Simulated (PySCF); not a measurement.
## Electronic structure of C4H12ClFSi2 (SMILES FC[C@H](Cl)[SiH2]CC[SiH3]) in real space

```xyz
20

F    -3.7192   -0.9116   -0.6285
C    -3.5682   -0.0056    0.3928
C    -2.2060    0.6428    0.3445
Cl   -2.1941    1.9671   -0.8645
Si   -0.8314   -0.5946   -0.1814
C     0.8434    0.2616    0.0689
C     2.0079   -0.6353   -0.3508
Si    3.6977    0.2072   -0.1145
H    -3.6741   -0.5730    1.3237
H    -4.3875    0.7149    0.2981
H    -2.0181    1.1227    1.3040
H    -0.9618   -1.7659    0.6964
H    -1.0626   -0.9430   -1.5805
H     0.9719    0.5477    1.1153
H     0.8804    1.1879   -0.5074
H     1.9696   -1.5619    0.2242
H     1.8764   -0.9239   -1.3947
H     3.7486    1.4254   -0.9250
H     3.8591    0.5567    1.2999
H     4.7631   -0.7086   -0.5234
```

Geometry: GFN2-xTB.

Method: PBE0/pcSseg-1, SCF density, gas phase, non-relativistic (PySCF).

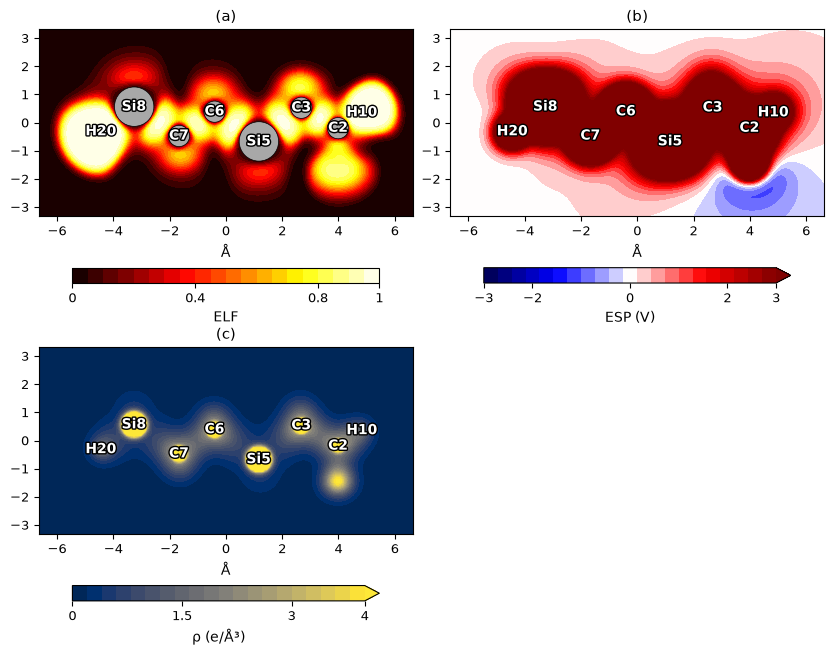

Figure 1. (a) ELF; (b) electrostatic potential; (c) electron density on the plane of atoms C6, C7 and Si8. Grey discs cover the atomic cores in the ELF map.

Read the bonding off the picture.

- The section cuts through C, Si and H sites.
- C–C (1.51 Å): ρ at the midpoint is about 1.7 e/Å³; the ELF peaks at about 0.95 between the atoms; a shared electron pair.
- C–Si (1.90 Å): ρ at the midpoint is about 0.93 e/Å³; the ELF peaks at about 0.95 between the atoms: a shared electron pair.
- C–H (1.10 Å): ρ at the midpoint is about 2.1 e/Å³; the ELF climbs to about 1 towards the hydrogen, as it does in any bond to H (an ordinary covalent bond to hydrogen).
- Si–H (1.46 Å): ρ at the midpoint is about 0.8 e/Å³; the ELF climbs to about 1 towards the hydrogen.
- The ELF also peaks beside F1, away from the bonds: lone-pair regions.
- In this plane, outside the dense part of the molecule, the potential is most negative (−1.0 V) near F1, which lies off the plane.

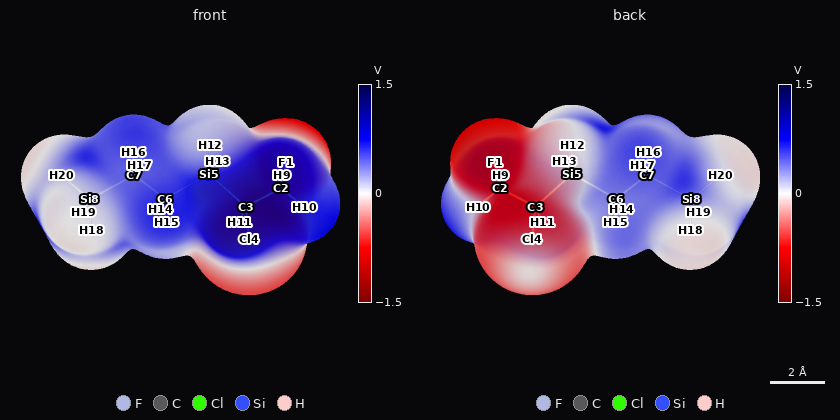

Figure 2. The molecular electrostatic potential painted on the density surface at 0.001 e/bohr³, seen from the front and from behind; red is negative and blue positive.

Describe the electrostatic potential map.

The most negative region (about −1.0 V) lies over F1, the most positive (about +1.1 V) over C2, C3, H9 and H11.

Timing: the PBE0/pcSseg-1 NMR shielding run behind this (20 atoms in its input) needed 56 s (wall time) on one thread of Arm Neoverse V2, with a peak memory of 0.94 GiB. The host was shared with other jobs.
